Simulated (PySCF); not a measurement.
System: CH8B5N (nido-B5H9 (CN for H, site b on B)).

```yaml
atoms:
  - { symbol: B, position_ang: [-1.5508, -0.0311, -0.0656] }
  - { symbol: B, position_ang: [0.3676, 1.2372, 1.3124] }
  - { symbol: B, position_ang: [-0.1269, -0.1039, 0.5532] }
  - { symbol: B, position_ang: [-0.5110, -0.0515, -1.4717] }
  - { symbol: B, position_ang: [1.4538, -0.0629, -0.2157] }
  - { symbol: H, position_ang: [-2.7046, -0.0655, 0.0327] }
  - { symbol: H, position_ang: [0.6196, 1.1503, 2.4543] }
  - { symbol: C, position_ang: [-0.5927, -1.5027, 0.9958] }
  - { symbol: N, position_ang: [-0.8576, -2.5458, 1.4078] }
  - { symbol: H, position_ang: [-0.7040, -1.0459, -2.0812] }
  - { symbol: H, position_ang: [2.0207, -1.0913, -0.1214] }
  - { symbol: H, position_ang: [0.3534, 2.3065, 0.8405] }
  - { symbol: H, position_ang: [2.1670, 0.8761, -0.2549] }
  - { symbol: H, position_ang: [0.7910, -0.0380, -1.3549] }
  - { symbol: H, position_ang: [-0.7255, 0.9686, -2.0311] }
```

Geometry: GFN2-xTB.

Theory: PySCF, BP86/pcSseg-1, SCF density, gas phase, non-relativistic.

> What will maps of the electron density and electron localisation function show?

B–B (1.55 Å): ρ at the midpoint is about 1.1 e/Å³; the ELF peaks at about 0.85 between the atoms: a covalent bond.
B–H (1.16 Å): ρ is about 1.4 e/Å³ halfway; the ELF climbs to about 1 towards the hydrogen, as it does in any bond to H: an ordinary covalent bond to hydrogen.
B–B (1.75 Å): the density is about 0.82 e/Å³ at the midpoint; the ELF peaks at about 0.95 between the atoms; localised, covalent bonding.

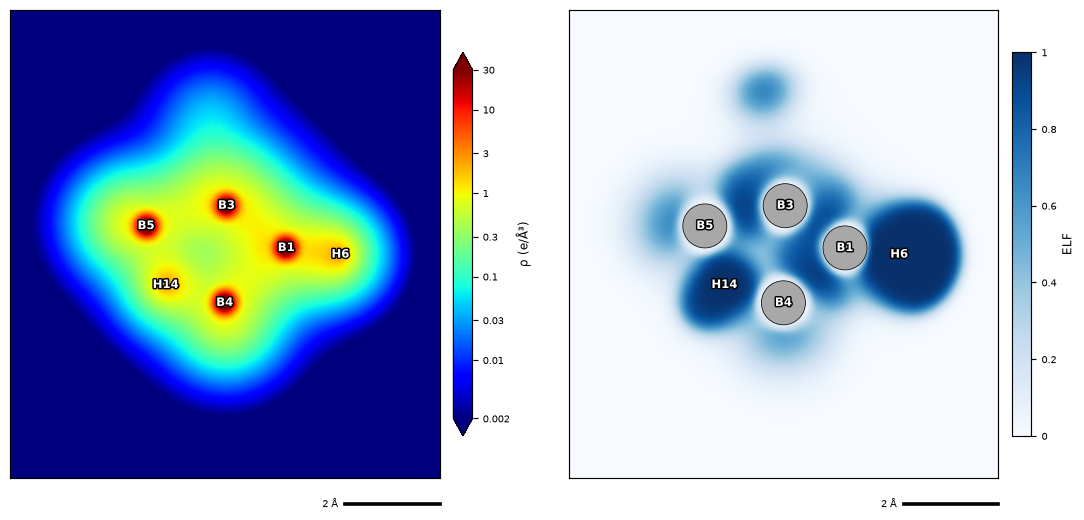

Computed electron density and electron localisation function on the plane of atoms B1, B4 and H14, in this order. Grey discs cover the atomic cores in the ELF map. 

Run time: the BP86/pcSseg-1 NMR shielding run behind this (15 atoms in its input) needed 50 s of wall time on one thread of Arm Neoverse N1, with a peak memory of 0.62 GiB. The host was shared, so the time is rough.
